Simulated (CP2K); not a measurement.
# Fluorosilane: F 1s absorption

Fluorosilane (SiH₃F) as a free molecule: its F 1s excitations, computed by linear-response time-dependent DFT in CP2K (PBE with 45 % exact exchange, aug-pc-2 basis) at a relaxed geometry; the core level is corrected by the GW2X method. Each line is drawn as a Gaussian of 0.5 eV full width. The dashed line marks the ionisation threshold.

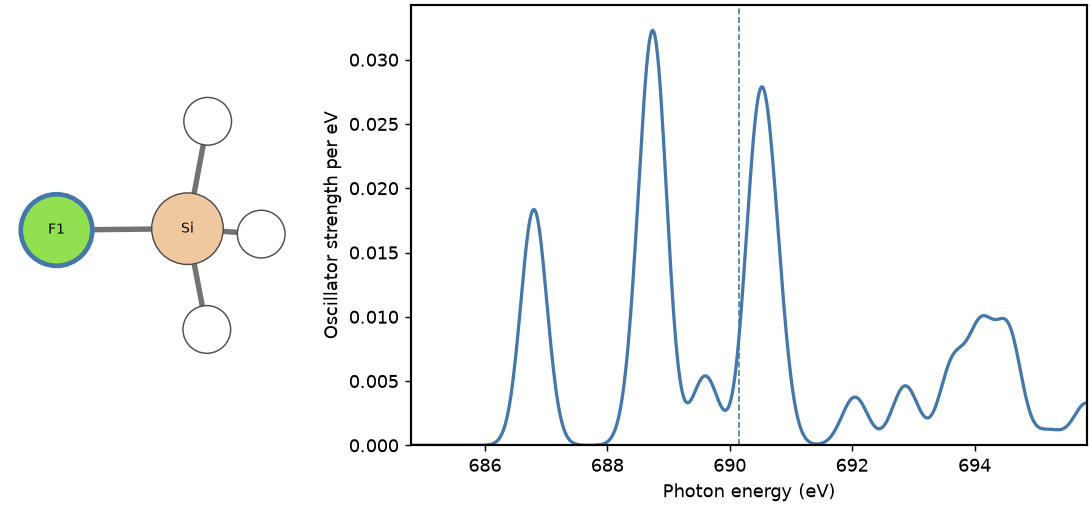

The first maximum lies at 686.8 eV, 3.3 eV below the threshold at 690.1 eV. Measured lines are widened by vibrations, which aren't included, and lines and thresholds may lie up to about 3 eV away. Above the threshold the continuum is cut into single lines by the finite basis, so their positions mean little.

The run (CP2K, core-level spectrum, PBEh(45%), all-electron, FH3Si, 5 atoms, basis aug-pc-2) took 26 s on 2 threads of Arm Neoverse V1, shared host.
